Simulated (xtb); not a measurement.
Frequency calculation, with input and output: C2H6AlBr

The run: frequency calculation of C2H6AlBr, SMILES [CH3][Al]([CH3])[Br]. Method and program: GFN1-xTB (xtb 6.7.1).

The geometry was optimised with GFN1-xTB.

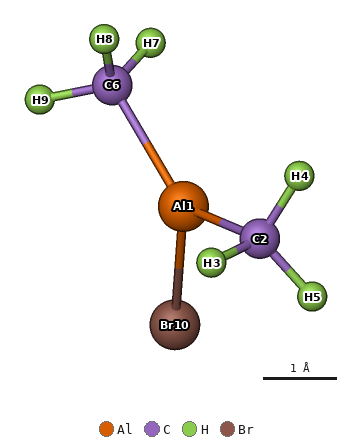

*The structure as given in the input (ball-and-stick view, seen at a tilt; atoms are numbered from 1 in the order of the input). Sticks mark near contacts.*

### Summary

| quantity | value |
| --- | --- |
| outcome | converged |
| electrons treated | 24 |
| total energy | −12.680063 hartree |
| dispersion energy | −0.003045 hartree |
| basis functions | 40 |
| HOMO | −11.08 eV |
| LUMO | −6.43 eV |
| zero-point energy | 0.068914 hartree |
| dipole moment | 3.69 D |
| wavenumbers, lowest and highest | 8 and 2994 cm⁻¹ |
| hardware | 1 thread of AMD EPYC (Zen 3), 189 GiB of memory available, shared host |
| wall time | 1.3 s |
| peak memory | 0.073 GiB |

### Remarks

Settings chosen away from the usual ones: method = gfn1-xtb; task = frequencies; x = {"hess_scc_accuracy": 10}; geo = {"prev": "A"}. These settings are looser than, or depart from, a standard set-up, so the numbers are not reference values for this system.

### The input (mol.xyz)
```
10
C2H6AlBr
Al    -0.28729400    -0.49504500    -0.01824800
C      1.69098800    -0.64690300     0.01388500
H      2.05455800    -0.53921700     1.04370700
H      2.17132900     0.14035400    -0.57697200
H      2.05220600    -1.61058300    -0.35879700
C     -1.38031500     1.16120200    -0.00514800
H     -1.82057600     1.33259200    -0.99530000
H     -0.79710700     2.05170300     0.24887300
H     -2.21044600     1.09391200     0.70677200
Br    -1.47333400    -2.48801500    -0.05877300
```

### File .CHRG
```
0
```

### File .UHF
```
0
```

### File xcontrol
```
$hess
   sccacc=10
$end
```

Run as:
```bash
xtb mol.xyz --hess --input xcontrol --gfn1 > out.txt
```

### The program's output
```
* xtb version 6.7.1
   ID    Z sym.   atoms
    1   13 Al     1
    2    6 C      2, 6
    3    1 H      3-5, 7-9
    4   35 Br     10

           -------------------------------------------------
          |                Calculation Setup                |
           -------------------------------------------------

          program call               : xtb mol.xyz --hess --input xcontrol --gfn1
          coordinate file            : mol.xyz
          omp threads                :                     1

########################################################################
[WARNING] Please study the warnings concerning your input carefully
-1- prog_main_parseArguments: The use of '--gfn1' is discouraged, please use '--gfn 1' next time
########################################################################

           -------------------------------------------------
          |                 G F N 1 - x T B                 |
           -------------------------------------------------

      * Hamiltonian:
        H0-scaling (s, p, d)           1.850000    2.250000    2.000000
        zeta-weighting                 0.000000
      * Dispersion:
        s8                             2.400000
        a1                             0.630000
        a2                             5.000000
        s9                             0.000000
      * Repulsion:
        kExp                           1.500000
        rExp                           1.000000
      * Coulomb:
        alpha                          2.000000
        third order                    atomic
        anisotropic                    false
      * Halogen bond correction:
        rad-scale                      1.300000
        damping                        0.440000

          ...................................................
          :                      SETUP                      :
          :.................................................:
          :  # basis functions                  40          :
          :  # atomic orbitals                  38          :
          :  # shells                           22          :
          :  # electrons                        24          :
          :  # halogen bonds                     0          :
          :  max. iterations                   250          :
          :  Hamiltonian                  GFN1-xTB          :
          :  restarted?                      false          :
          :  GBSA solvation                  false          :
          :  PC potential                    false          :
          :  electronic temp.          300.0000000     K    :
          :  accuracy                    1.0000000          :
          :  -> integral cutoff          0.2500000E+02      :
          :  -> integral neglect         0.1000000E-07      :
          :  -> SCF convergence          0.1000000E-05 Eh   :
          :  -> wf. convergence          0.2000000E-04 e    :
          :  Broyden damping             0.4000000          :
          :  net charge                          0          :
          :  unpaired electrons                  0          :
          ...................................................

 iter      E             dE          RMSdq      gap      omega  full diag
   1    -12.6030590 -0.126031E+02  0.780E+00    3.29       0.0  T
   2    -12.7289097 -0.125851E+00  0.456E+00    4.16       1.0  T
   3    -12.7721253 -0.432156E-01  0.268E+00    4.35       1.0  T
   4    -12.7949390 -0.228138E-01  0.276E-01    4.66       1.0  T
   5    -12.7954090 -0.469932E-03  0.132E-01    4.64       1.0  T
   6    -12.7957259 -0.316941E-03  0.378E-02    4.65       1.0  T
   7    -12.7957462 -0.203247E-04  0.115E-02    4.65       2.7  T
   8    -12.7957475 -0.121889E-05  0.700E-03    4.65       4.5  T
   9    -12.7957482 -0.698532E-06  0.189E-04    4.65     166.9  T
  10    -12.7957482 -0.502656E-09  0.274E-05    4.65    1155.0  T

   *** convergence criteria satisfied after 10 iterations ***

         #    Occupation            Energy/Eh            Energy/eV
      -------------------------------------------------------------
         1        2.0000           -0.6947933             -18.9063
       ...           ...                  ...                  ...
         6        2.0000           -0.5118617             -13.9285
         7        2.0000           -0.5080940             -13.8259
         8        2.0000           -0.5079552             -13.8222
         9        2.0000           -0.4403653             -11.9829
        10        2.0000           -0.4381252             -11.9220
        11        2.0000           -0.4341177             -11.8129
        12        2.0000           -0.4073104             -11.0835 (HOMO)
        13                         -0.2363149              -6.4305 (LUMO)
        14                         -0.1386584              -3.7731
        15                         -0.1257854              -3.4228
        16                         -0.1230315              -3.3479
        17                         -0.1100862              -2.9956
       ...                                ...                  ...
        38                          0.9778626              26.6090
      -------------------------------------------------------------
                  HL-Gap            0.1709955 Eh            4.6530 eV
             Fermi-level           -0.3218126 Eh           -8.7570 eV

 SCC (total)                   0 d,  0 h,  0 min,  0.027 sec
 SCC setup                      ...        0 min,  0.000 sec (  0.790%)
 Dispersion                     ...        0 min,  0.000 sec (  0.343%)
 classical contributions        ...        0 min,  0.000 sec (  0.155%)
 integral evaluation            ...        0 min,  0.007 sec ( 25.650%)
 iterations                     ...        0 min,  0.007 sec ( 26.408%)
 molecular gradient             ...        0 min,  0.012 sec ( 44.738%)
 printout                       ...        0 min,  0.000 sec (  1.474%)

         :::::::::::::::::::::::::::::::::::::::::::::::::::::
         ::                     SUMMARY                     ::
         :::::::::::::::::::::::::::::::::::::::::::::::::::::
         :: total energy             -12.680063446809 Eh    ::
         :: gradient norm              0.000037821676 Eh/a0 ::
         :: HOMO-LUMO gap              4.653024631000 eV    ::
         ::.................................................::
         :: SCC energy               -12.795748159178 Eh    ::
         :: -> electrostatic           0.004551861481 Eh    ::
         :: repulsion energy           0.118729698277 Eh    ::
         :: dispersion energy         -0.003044985909 Eh    ::
         :: halogen bond corr.         0.000000000000 Eh    ::
         :: add. restraining           0.000000000000 Eh    ::
         :: total charge               0.000000000000 e     ::
         :::::::::::::::::::::::::::::::::::::::::::::::::::::

           -------------------------------------------------
          |                Numerical Hessian                |
           -------------------------------------------------
step length          :   0.00500
SCC accuracy         :  10.00000
Hessian scale factor :   1.00000
frozen atoms in %    :   0.00000    0
RMS gradient         :   0.00004
estimated CPU  time      0.02 min

writing file <hessian>.

 projected vibrational frequencies (cm⁻¹)
eigval :       -0.00    -0.00     0.00     0.00     0.00     0.00
eigval :        8.26    30.71   116.77   133.51   136.47   378.76
eigval :      508.53   547.15   567.98   581.18   616.92   631.63
eigval :     1215.25  1222.98  1432.36  1433.11  1435.00  1435.72
eigval :     2938.96  2941.61  2974.93  2975.79  2992.45  2993.65
           -------------------------------------------------
          |                Property Printout                |
           -------------------------------------------------

    * Orbital Energies and Occupations

         #    Occupation            Energy/Eh            Energy/eV
      -------------------------------------------------------------
         1        2.0000           -0.6947940             -18.9063
         2        2.0000           -0.6189837             -16.8434
         3        2.0000           -0.6126884             -16.6721
         4        2.0000           -0.5151595             -14.0182
         5        2.0000           -0.5128463             -13.9553
         6        2.0000           -0.5118614             -13.9285
         7        2.0000           -0.5080938             -13.8259
         8        2.0000           -0.5079549             -13.8222
         9        2.0000           -0.4403657             -11.9830
        10        2.0000           -0.4381259             -11.9220
        11        2.0000           -0.4341181             -11.8130
        12        2.0000           -0.4073103             -11.0835 (HOMO)
        13                         -0.2363149              -6.4305 (LUMO)
        14                         -0.1386586              -3.7731
        15                         -0.1257851              -3.4228
        16                         -0.1230314              -3.3479
        17                         -0.1100862              -2.9956
        18                         -0.0973764              -2.6497
        19                         -0.0912634              -2.4834
        20                         -0.0808821              -2.2009
        21                         -0.0780769              -2.1246
        22                         -0.0698476              -1.9007
        23                         -0.0546914              -1.4882
       ...                                ...                  ...
        38                          0.9778625              26.6090
      -------------------------------------------------------------
                  HL-Gap            0.1709954 Eh            4.6530 eV
             Fermi-level           -0.3218126 Eh           -8.7570 eV

  Mulliken/CM5 charges         n(s)   n(p)   n(d)
     1Al    0.24961  0.10494   1.307  0.967  0.477
     2C    -0.21052 -0.32373   1.023  3.188  0.000
     3H     0.04973  0.10312   0.950  0.000  0.000
     4H     0.04700  0.10021   0.953  0.000  0.000
     5H     0.04896  0.10215   0.951  0.000  0.000
     6C    -0.21070 -0.32393   1.023  3.188  0.000
     7H     0.05019  0.10355   0.950  0.000  0.000
     8H     0.04586  0.09902   0.954  0.000  0.000
     9H     0.04969  0.10296   0.950  0.000  0.000
    10Br   -0.11982 -0.06829   1.883  5.252 -0.015

Wiberg/Mayer (AO) data.
largest (>0.10) Wiberg bond orders for each atom

 ---------------------------------------------------------------------------
     #   Z sym  total        # sym  WBO       # sym  WBO       # sym  WBO
 ---------------------------------------------------------------------------
     1  13 Al   3.351 --    10 Br   1.275     6 C    0.884     2 C    0.883
     2   6 C    3.936 --     5 H    0.942     4 H    0.939     3 H    0.932
                             1 Al   0.883     6 C    0.157
     3   1 H    0.997 --     2 C    0.932
     4   1 H    0.998 --     2 C    0.939
     5   1 H    0.998 --     2 C    0.942
     6   6 C    3.936 --     8 H    0.943     9 H    0.938     7 H    0.933
                             1 Al   0.884     2 C    0.157
     7   1 H    0.997 --     6 C    0.933
     8   1 H    0.998 --     6 C    0.943
     9   1 H    0.997 --     6 C    0.938
    10  35 Br   1.436 --     1 Al   1.275
 ---------------------------------------------------------------------------

Topologies differ in total number of bonds
Writing topology from bond orders to xtbtopo.mol

 dipole moment from electron density (au)
     X       Y       Z
   0.7355   1.2494   0.0282  total (Debye):    3.686

           -------------------------------------------------
          |               Frequency Printout                |
           -------------------------------------------------
 projected vibrational frequencies (cm⁻¹)
eigval :       -0.00    -0.00     0.00     0.00     0.00     0.00
eigval :        8.26    30.71   116.77   133.51   136.47   378.76
eigval :      508.53   547.15   567.98   581.18   616.92   631.63
Molecule has no symmetry elements
It seems to be the C1 point group
eigval :     1215.25  1222.98  1432.36  1433.11  1435.00  1435.72
eigval :     2938.96  2941.61  2974.93  2975.79  2992.45  2993.65
 reduced masses (amu)
   1: 27.13   2: 37.83   3: 48.68   4: 18.22   5: 31.21   6: 78.13   7:  1.72   8:  1.70
   9: 18.79  10: 17.92  11: 21.34  12: 30.59  13:  3.01  14: 19.13  15:  3.86  16:  5.41
  17: 16.92  18:  5.93  19:  2.90  20:  3.37  21:  1.65  22:  1.64  23:  1.65  24:  1.64
  25:  1.36  26:  1.35  27:  1.94  28:  1.90  29:  1.99  30:  1.97
 IR intensities (km·mol⁻¹)
   1:  0.51   2:  0.66   3:  0.34   4:  0.63   5:  0.32   6:  0.84   7:  0.05   8:  0.14
   9:  8.00  10:  2.95  11:  7.83  12:  9.65  13:  0.46  14: 48.82  15: 12.16  16:219.16
  17:288.27  18:310.43  19:  0.29  20: 11.25  21:  3.84  22:  3.04  23:  3.93  24:  2.85
  25: 32.43  26:  6.08  27: 30.15  28: 22.24  29: 23.95  30: 37.57
 Raman intensities (Ä⁴*amu⁻¹)
   1:  0.00   2:  0.00   3:  0.00   4:  0.00   5:  0.00   6:  0.00   7:  0.00   8:  0.00
   9:  0.00  10:  0.00  11:  0.00  12:  0.00  13:  0.00  14:  0.00  15:  0.00  16:  0.00
  17:  0.00  18:  0.00  19:  0.00  20:  0.00  21:  0.00  22:  0.00  23:  0.00  24:  0.00
  25:  0.00  26:  0.00  27:  0.00  28:  0.00  29:  0.00  30:  0.00
 output can be read by thermo (or use thermo option).
 writing <g98.out> molden fake output.
 recommended (thermochemical) frequency scaling factor: 1.0
           -------------------------------------------------
          |             Thermodynamic Functions             |
           -------------------------------------------------

c1  symmetry found (for desy threshold:  0.10E+00) used in thermo

          ...................................................
          :                      SETUP                      :
          :.................................................:
          :  # frequencies                          24      :
          :  # imaginary freq.                       0      :
          :  linear?                             false      :
          :  only rotor calc.                    false      :
          :  symmetry                               c1      :
          :  rotational number                       1      :
          :  scaling factor                  1.0000000      :
          :  rotor cutoff                   50.0000000 cm⁻¹ :
          :  imag. cutoff                  -20.0000000 cm⁻¹ :
          :.................................................:

    mode    ω/cm⁻¹     T·S(HO)/kcal·mol⁻¹    T·S(FR)/kcal·mol⁻¹   T·S(vib)
   ------------------------------------------------------------------------
       1      8.26    -2.50149 (  0.07%)    -1.58748 ( 99.93%)    -1.58817
       2     30.71    -1.72413 ( 12.46%)    -1.20028 ( 87.54%)    -1.26557
       3    116.77    -0.94009 ( 96.75%)    -0.80511 (  3.25%)    -0.93570
       4    133.51    -0.86309 ( 98.07%)    -0.76545 (  1.93%)    -0.86121
       5    136.47    -0.85056 ( 98.23%)    -0.75896 (  1.77%)    -0.84894
   ------------------------------------------------------------------------

   temp. (K)  partition function   enthalpy   heat capacity  entropy
                                   cal/mol     cal/K/mol   cal/K/mol   J/K/mol
 298.15  VIB  0.336E+04             3316.033     16.609     22.628
         ROT  0.258E+06              888.752      2.981     27.742
         INT  0.865E+09             4204.785     19.590     50.370
         TR   0.155E+28             1481.254      4.968     40.637
         TOT                        5686.0388    24.5582    91.0072   380.7740

       T/K    H(0)-H(T)+PV         H(T)/Eh          T*S/Eh         G(T)/Eh
   ------------------------------------------------------------------------
    298.15    0.906128E-02    0.779752E-01    0.432404E-01    0.347347E-01
   ------------------------------------------------------------------------

         :::::::::::::::::::::::::::::::::::::::::::::::::::::
         ::                  THERMODYNAMIC                  ::
         :::::::::::::::::::::::::::::::::::::::::::::::::::::
         :: total free energy         -12.645328726696 Eh   ::
         ::.................................................::
         :: total energy              -12.680063446816 Eh   ::
         :: zero point energy           0.068913888793 Eh   ::
         :: G(RRHO) w/o ZPVE           -0.034179168672 Eh   ::
         :: G(RRHO) contrib.            0.034734720121 Eh   ::
         :::::::::::::::::::::::::::::::::::::::::::::::::::::

           -------------------------------------------------
          | TOTAL ENERGY              -12.680063446816 Eh   |
          | TOTAL ENTHALPY            -12.602088278402 Eh   |
          | TOTAL FREE ENERGY         -12.645328726696 Eh   |
          | GRADIENT NORM               0.000038103352 Eh/α |
          | HOMO-LUMO GAP               4.653020922463 eV   |
           -------------------------------------------------

------------------------------------------------------------------------
------------------------------------------------------------------------
 total:
 *  cpu-time:     0 d,  0 h,  0 min,  1.203 sec
 * ratio c/w:     0.999 speedup
 SCF:
 *  cpu-time:     0 d,  0 h,  0 min,  0.027 sec
 * ratio c/w:     0.993 speedup
 analytical hessian:
 *  cpu-time:     0 d,  0 h,  0 min,  1.157 sec
 * ratio c/w:     0.999 speedup
```

### File vibspectrum
```
$vibrational spectrum
#  mode     symmetry     wave number   IR intensity    selection rules
#                         cm**(-1)      (km*mol⁻¹)        IR
     1                      -0.00         0.00000          -
     2                      -0.00         0.00000          -
     3                       0.00         0.00000          -
     4                       0.00         0.00000          -
     5                       0.00         0.00000          -
     6                       0.00         0.00000          -
     7        a              8.26         0.04737         YES
     8        a             30.71         0.13520         YES
     9        a            116.77         7.99772         YES
    10        a            133.51         2.95478         YES
    11        a            136.47         7.83364         YES
    12        a            378.76         9.64938         YES
    13        a            508.53         0.46477         YES
    14        a            547.15        48.81811         YES
    15        a            567.98        12.16017         YES
    16        a            581.18       219.15865         YES
    17        a            616.92       288.27302         YES
    18        a            631.63       310.43299         YES
    19        a           1215.25         0.28749         YES
    20        a           1222.98        11.25250         YES
    21        a           1432.36         3.83598         YES
    22        a           1433.11         3.04207         YES
    23        a           1435.00         3.92992         YES
    24        a           1435.72         2.84549         YES
    25        a           2938.96        32.42867         YES
    26        a           2941.61         6.08237         YES
    27        a           2974.93        30.15496         YES
    28        a           2975.79        22.23820         YES
    29        a           2992.45        23.95280         YES
    30        a           2993.65        37.56541         YES
$end
```

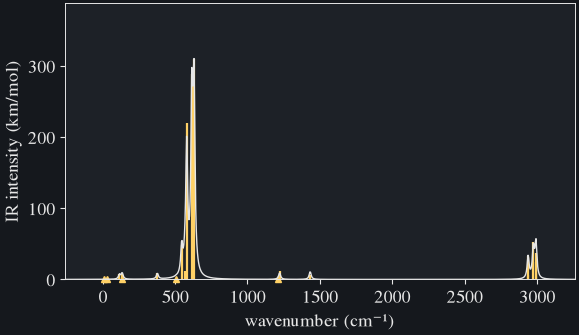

*Harmonic infrared spectrum, unscaled: sticks (degenerate modes added up, dark ones marked on the axis) with a Lorentzian envelope of 16 cm⁻¹ full width, scaled to the tallest stick.*

24 modes from 8 to 2994 cm⁻¹, none imaginary. The strongest line is at 632 cm⁻¹ (310 km/mol).
